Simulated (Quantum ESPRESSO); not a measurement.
# Band structure of MgI₂

A single layer of MgI₂ with a hexagonal cell, 3.4 Å from its lowest to its highest nuclei; a = 4.208 Å in the plane. These bands were computed with PBE in Quantum ESPRESSO (a plane-wave cutoff of 1034 eV). Dots are the computed points. Zero is the top of the valence band.

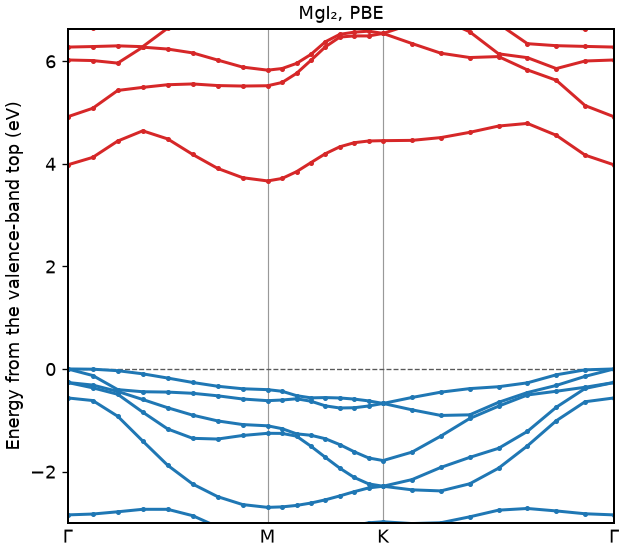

Along this path the valence-band top lies at Γ and the conduction-band bottom at M. The gap between them is 3.67 eV and indirect; the smallest vertical gap is 3.98 eV, at Γ. Gaps from PBE tend to fall short of measured ones, often by a third or more. Spin–orbit coupling is left out.

Measured cost of this study's runs, whether or not they are used above (Quantum ESPRESSO's pw.x, PBE, MgI2, 3 atoms, cutoff 76 Ry), all on 4 MPI ranks of Arm Neoverse V1, shared host:

| run | k-mesh | wall time |
| --- | --- | --- |
| SCF | 9×9×1 | 45 s |
| bands at fixed density | – | 24 s |

Each time is that of one step. Some steps read the files of earlier runs, which need not all be listed here.

[This study's Quantum ESPRESSO runs used version 7.5.]
